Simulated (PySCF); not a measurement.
# NCO (nco radical) at 4 levels

We compute a comparison of 4 runs (UBLYP/cc-pVTZ, UPBE/cc-pVTZ, UTPSS/cc-pVTZ, USCS-MP2/cc-pVTZ) of NCO (nco radical). 

The results are computed with PySCF 2.14.0.

7 further runs of the same task are left out: 1 that didn't finish, 6 set aside as unsound or not needed. Runs told in other sessions of the task aren't counted.

## (1) Starting point

The species is NCO (3 atoms), meant as a doublet with charge 0. As SMILES, `[N]=C=O`. Geometry: relaxed at PBE0-D4/def2-TZVP.

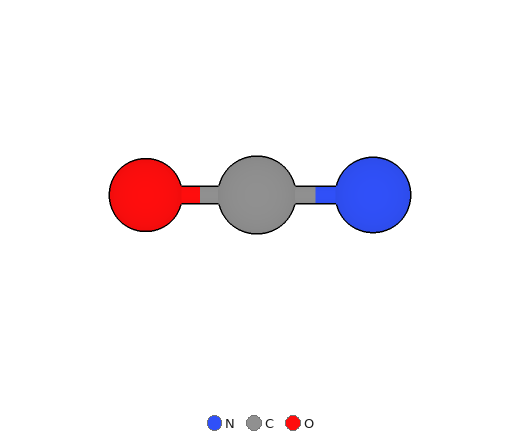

The structure, seen from a chosen angle (nitrogen blue, carbon grey, oxygen red).

## (2) The energy at UBLYP/cc-pVTZ (run 1)

run.py

```python
from pyscf import gto, dft

molecule = gto.M(
    atom=[
    ('N', (0.968200, 0.423100, 0.579200)),
    ('C', (-0.013800, -0.006000, -0.008300)),
    ('O', (-0.954400, -0.417100, -0.571000)),
],
    basis='cc-pvtz',
    spin=1,
    verbose=3,
    charge=0,
    max_memory=1860,
)

ks = dft.UKS(molecule, xc='blyp')
ks.grids.level = 5
ks.conv_tol = 1e-10
ks.kernel()
if not ks.converged:
    ks = ks.newton().run(ks.mo_coeff, ks.mo_occ)

e_tot = ks.e_tot
print('Final energy', e_tot)
```

Started as:

```sh
OMP_NUM_THREADS=1 python run.py
```

What it wrote:

```text
WARN: HOMO -0.304820492534783 >= LUMO -0.304820492534781

converged SCF energy = -168.049783390027  <S^2> = 0.75532217  2S+1 = 2.0053151
Final energy -168.0497833900265
```

It took 17 s on 1 thread of Arm Neoverse V1, shared host; peak memory 0.44 GiB.

## (3) A single-point energy at UPBE/cc-pVTZ (run 2)

geometry.xyz

```xyz
3

N      0.968200     0.423100     0.579200
C     -0.013800    -0.006000    -0.008300
O     -0.954400    -0.417100    -0.571000
```

run.py

```python
# [N]=C=O
from pyscf import gto, dft

mol = gto.M(
    atom='geometry.xyz',
    max_memory=1860,
    verbose=4,
    basis='cc-pvtz',
    spin=1,
)

mf = dft.UKS(mol)
mf.xc = 'pbe'
mf.grids.level = 5
mf.conv_tol = 1e-10
mf.kernel()
if not mf.converged:
    mf = mf.newton().run(mf.mo_coeff, mf.mo_occ)

e_final = mf.e_tot
print('Final energy', e_final)
```

Started as:

```sh
OMP_NUM_THREADS=1 python run.py
```

What it wrote:

```text
PySCF version 2.14.0

[INPUT] num. atoms = 3
[INPUT] num. electrons = 21
[INPUT] charge = 0
[INPUT] spin (= nelec alpha-beta = 2S) = 1
[INPUT] symmetry False subgroup None
[INPUT] Mole.unit = angstrom
[INPUT] Symbol           X                Y                Z      unit          X                Y                Z       unit  Magmom
[INPUT]  1 N      0.968200000000   0.423100000000   0.579200000000 AA    1.829632833804   0.799543123303   1.094529371348 Bohr   0.0
[INPUT]  2 C     -0.013800000000  -0.006000000000  -0.008300000000 AA   -0.026078220519  -0.011338356747  -0.015684726834 Bohr   0.0
[INPUT]  3 O     -0.954400000000  -0.417100000000  -0.571000000000 AA   -1.803554613285  -0.788204766556  -1.079033617127 Bohr   0.0

nuclear repulsion = 52.2688804808334
number of shells = 27
number of NR pGTOs = 126
number of NR cGTOs = 90
basis = cc-pvtz
ecp = {}

[... 36 lines left out ...]
WARN: beta  nocc = 10  HOMO -0.309007460748315 >= LUMO -0.30900744324199
[... 1 line left out ...]
WARN: HOMO -0.309007443241993 >= LUMO -0.30900744324199
[... 50 lines left out ...]
converged SCF energy = -167.887294727221  <S^2> = 0.75548613  2S+1 = 2.0054786
Final energy -167.88729472722144
```

Wall time 17 s (1 thread of Arm Neoverse V1, shared host); peak memory 0.44 GiB.

Run 3 isn't shown in full; the table further down has it.

## (4) A single-point energy at USCS-MP2/cc-pVTZ (run 4)

job.py

```python
# [N]=C=O
from pyscf import gto, mp

mol = gto.Mole()
mol.atom = 'N 0.968200 0.423100 0.579200; C -0.013800 -0.006000 -0.008300; O -0.954400 -0.417100 -0.571000'
mol.spin = 1
mol.basis = 'cc-pvtz'
mol.max_memory = 1860
mol.verbose = 3
mol.build()

mf = mol.UHF()
mf.conv_tol = 1e-10
mf.kernel()
if not mf.converged:
    mf = mf.newton().run(mf.mo_coeff, mf.mo_occ)

pt = mp.MP2(mf, frozen=3).run()
energy = mf.e_tot + 1.2 * pt.e_corr_os + pt.e_corr_ss / 3
print(f'total energy: {energy:.8f} hartree')
```

Started as:

```sh
OMP_NUM_THREADS=1 python job.py
```

What it wrote:

```text
converged SCF energy = -167.190949541822  <S^2> = 0.83817583  2S+1 = 2.0863133
E(UMP2) = -167.711063658012  E_corr = -0.520114116190017
E(SCS-UMP2) = -167.695939502264  E_corr = -0.50498996044174
total energy: -167.69593950 hartree
```

Run time: 3.6 s. Hardware: 1 thread of Arm Neoverse V1, shared host; peak memory 0.21 GiB.

## (5) The series

```
run             level  integration grid  frozen core orbitals  energy (Eh)  dipole moment (D) of the reference  HOMO energy (eV)  LUMO energy (eV)  wall time
  1     UBLYP/cc-pVTZ                 5                     –  -168.049783                                0.81             -7.45             -7.04       17 s
  2      UPBE/cc-pVTZ                 5                     –  -167.887295                                0.81             -7.55             -7.13       17 s
  3     UTPSS/cc-pVTZ                 5                     –  -168.093026                                0.80             -7.63             -6.88       39 s
  4  USCS-MP2/cc-pVTZ                 –                     3  -167.695940                                0.78            -12.30             -0.37      3.6 s
```

## (6) What came out

| quantity | value |
| --- | --- |
| run 4: total energy | -167.69594 Eh |
| run 4: dipole moment (Hartree–Fock density) | 0.78 D |
| run 4: HOMO energy (Hartree–Fock orbitals) (highest over α and β) | -12.30 eV |
| run 4: LUMO energy (Hartree–Fock orbitals) (lowest over α and β) | -0.37 eV |
| run 4: correlation energy (3 core orbitals frozen) | -505.0 mEh |
| run 4: ⟨S²⟩ of the reference determinant | 0.838 |

Over runs 1, 2, 3 the dipole moment (its size) runs from 0.80 D (UTPSS/cc-pVTZ) to 0.81 D (UPBE/cc-pVTZ). Totals of different functionals can't be ranked against each other. All runs together took 76 s, the longest 39 s.
